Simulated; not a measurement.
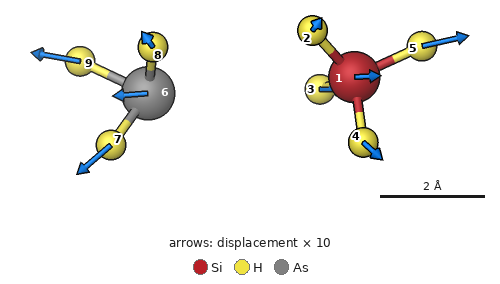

A relaxation of SiAsH7 (coarse preliminary run). The starting structure is drawn; blue arrows show the displacements, 10 times their true length. The two geometries are superimposed by the best rigid fit.

The picture is a ball-and-stick view, seen from a free direction.

The calculation used an electronic-structure code, RKS PBE-D4/def2-SVP.

Input
```yaml
crystal:
  periodic: [false, false, false]
  atoms:
    - {symbol: Si, position_ang: [0.000000, 0.011800, -2.011500]}
    - {symbol: H, position_ang: [1.014800, -0.811800, -1.355500]}
    - {symbol: H, position_ang: [-0.314500, 1.169400, -1.170100]}
    - {symbol: H, position_ang: [-1.206000, -0.786200, -2.228600]}
    - {symbol: H, position_ang: [0.508100, 0.461700, -3.306300]}
    - {symbol: As, position_ang: [-0.192300, 0.458500, 2.097300]}
    - {symbol: H, position_ang: [-1.077300, -0.565900, 2.738400]}
    - {symbol: H, position_ang: [0.801900, -0.618700, 1.809500]}
    - {symbol: H, position_ang: [0.465300, 0.681200, 3.426700]}
basis:
  gaussian: {orbitals: def2-SVP}
hamiltonian: {xc: pbe, dispersion: d4}
relax: {f_tol: 0.03, max_steps: 250}
```

Command:
```bash
dft run in.yaml --threads 4 --pin off --events-out ev --progress --plain --max-ram 9574MiB
```

### Atoms of which element are displaced furthest, and by how much?

Hydrogen: up to 0.11 Å, against 0.07 Å for arsenic.

### Describe the change and its energy.

H9 moves most after the best rigid fit: 0.11 Å. Largest moves by element: H 0.11 Å, As 0.07 Å, Si 0.05 Å. Some distances before and after: As6–H8 1.494 → 1.540 Å, As6–H7 1.498 → 1.541 Å, Si1–H2 1.462 → 1.503 Å, Si1–H3 1.465 → 1.501 Å. Bond angles that change, for instance: H7–As6–H8 89.0° → 91.0°. The energy falls by 11.9 kJ/mol in 2 geometry steps. Largest force component: 0.81 eV/Å at the start, 0.017 eV/Å at the end.

Limits of the set-up: the start holds two separate molecules, 3.2 Å apart at their closest, whose relative position is a soft coordinate.

Cost: the run behind this (9 atoms in its input) needed 2.7 s of wall time on 4 threads of Arm Neoverse V1. The host was shared, so the time is rough. The program was a development build.
